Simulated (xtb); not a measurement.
**GFN-FF run of CH2ClNSi (SMILES N#C[SiH2]Cl)**

What is the energy change on altering one bond length of CH2ClNSi at GFN-FF? 

The calculation is run with xtb 6.7.1.

19 further runs of the same task are left out: 19 set aside as unsound or not needed.

## (1) The molecule

CH2ClNSi has 6 atoms, charge 0, and is taken as a singlet. SMILES: `N#C[SiH2]Cl`. Geometry: relaxed at PBE0-D4/def2-TZVP.

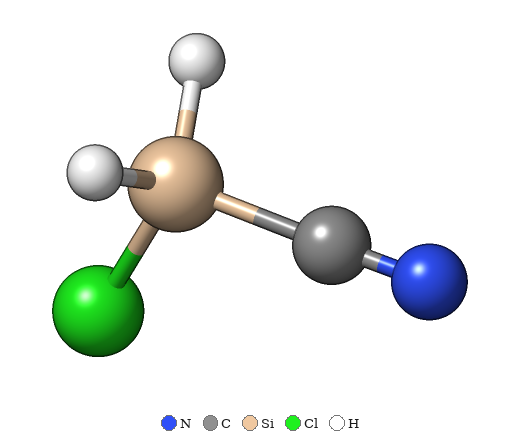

Viewed from a chosen angle; nitrogen blue, carbon grey, silicon light orange, chlorine green, hydrogen white.

## (2) Energy and forces at GFN-FF

The input, .CHRG:

```
0
```

The input, .UHF:

```
0
```

The input, mol.coord:

```
$coord
      1.357579247931     -4.122815486096      1.646707344999  n
      0.777622300284     -2.168460728008      0.885147716775  c
     -0.099021648930      0.985114228767     -0.315962208037  si
     -3.573094156442      0.733969626805     -1.943205373953  cl
      1.798830298031      1.724375088721     -2.218349497698  h
     -0.182736516251      2.726874797835      1.857978725732  h
$end
```

Launch:

```sh
xtb mol.coord --gfnff --grad -P 1 > run.log
```

Output, shortened:

```text
* xtb version 6.7.1
[...]
         ::                     SUMMARY                     ::
         :::::::::::::::::::::::::::::::::::::::::::::::::::::
         :: total energy              -0.874277869882 Eh    ::
         :: gradient norm              0.057417523991 Eh/a0 ::
         ::.................................................::
         :: bond energy               -0.906768279568 Eh    ::
         :: angle energy               0.015053349639 Eh    ::
         :: torsion energy             0.000000000000 Eh    ::
         :: repulsion energy           0.048770546894 Eh    ::
         :: electrostat energy        -0.028890707398 Eh    ::
         :: dispersion energy         -0.002814530258 Eh    ::
         :: HB energy                  0.000000000000 Eh    ::
         :: XB energy                  0.000000000000 Eh    ::
         :: bonded atm energy          0.000371750809 Eh    ::
         :: external energy            0.000000000000 Eh    ::
         :: add. restraining           0.000000000000 Eh    ::
         :: total charge               0.000000000000 e     ::
[...]
molecular dipole:
                 x           y           z       tot (Debye)
 q only:        0.098       1.303      -0.272       3.392
           -------------------------------------------------
          | TOTAL ENERGY               -0.874277869882 Eh   |
          | GRADIENT NORM               0.057417523991 Eh/α |
           -------------------------------------------------
########################################################################
[WARNING] Runtime exception occurred
-1- gfnff_setup: Could not read topology file.
########################################################################
[...]
```

Standard error:

```text
normal termination of xtb
```

Run time: 0.018 s. Hardware: 1 thread of Arm Neoverse N1, shared host.

## (3) The distorted shape, same level

.CHRG is that of step 2.

.UHF is that of step 2.

The input, start.xyz:

```xyz
6

N      0.72505    -2.31997     0.69882
C      0.41815    -1.28577     0.29582
Si    -0.04575     0.38303    -0.33978
Cl    -1.88415     0.25013    -1.20088
H      0.95855     0.77423    -1.34648
H     -0.09670     1.44300     0.98320
```

Launch:

```sh
xtb start.xyz --gfnff --grad -P 1 > xtb.out
```

Output, shortened:

```text
* xtb version 6.7.1
[...]
         ::                     SUMMARY                     ::
         :::::::::::::::::::::::::::::::::::::::::::::::::::::
         :: total energy              -0.860580685542 Eh    ::
         :: gradient norm              0.103576099110 Eh/a0 ::
         ::.................................................::
         :: bond energy               -0.887594421028 Eh    ::
         :: angle energy               0.012326809511 Eh    ::
         :: torsion energy             0.000000000000 Eh    ::
         :: repulsion energy           0.046328187339 Eh    ::
         :: electrostat energy        -0.029121853247 Eh    ::
         :: dispersion energy         -0.002888540885 Eh    ::
         :: HB energy                  0.000000000000 Eh    ::
         :: XB energy                  0.000000000000 Eh    ::
         :: bonded atm energy          0.000369132768 Eh    ::
         :: external energy            0.000000000000 Eh    ::
         :: add. restraining           0.000000000000 Eh    ::
         :: total charge               0.000000000000 e     ::
[...]
molecular dipole:
                 x           y           z       tot (Debye)
 q only:        0.102       1.342      -0.236       3.473
           -------------------------------------------------
          | TOTAL ENERGY               -0.860580685542 Eh   |
          | GRADIENT NORM               0.103576099110 Eh/α |
           -------------------------------------------------
########################################################################
[WARNING] Runtime exception occurred
-1- gfnff_setup: Could not read topology file.
########################################################################
[...]
```

Standard error:

```text
normal termination of xtb
```

Wall time 0.018 s (1 thread of Arm Neoverse N1, shared host).

## (4) Outcome

At GFN-FF:

```
                                                          quantity         value
                       first shape: steric energy (arbitrary zero)   -0.87428 Eh
                  first shape: dipole moment (from atomic charges)        3.39 D
                                    first shape: dispersion energy  -7.39 kJ/mol
                             first shape: largest force on an atom    2.324 eV/Å
                   distorted shape: steric energy (arbitrary zero)   -0.86058 Eh
              distorted shape: dipole moment (from atomic charges)        3.47 D
                                distorted shape: dispersion energy  -7.58 kJ/mol
                         distorted shape: largest force on an atom    3.841 eV/Å
energy change with the Si3–H6 bond stretched from 1.475 to 1.696 Å      0.373 eV
```

**Reading.** With the Si3–H6 bond stretched from 1.475 to 1.696 Å the energy rises by 0.37 eV (8.6 kcal/mol). The first shape isn't relaxed at this level, so the change isn't measured from a minimum. The largest force (first shape) is 2.32 eV/Å: the shape isn't a stationary point for this species at this level.
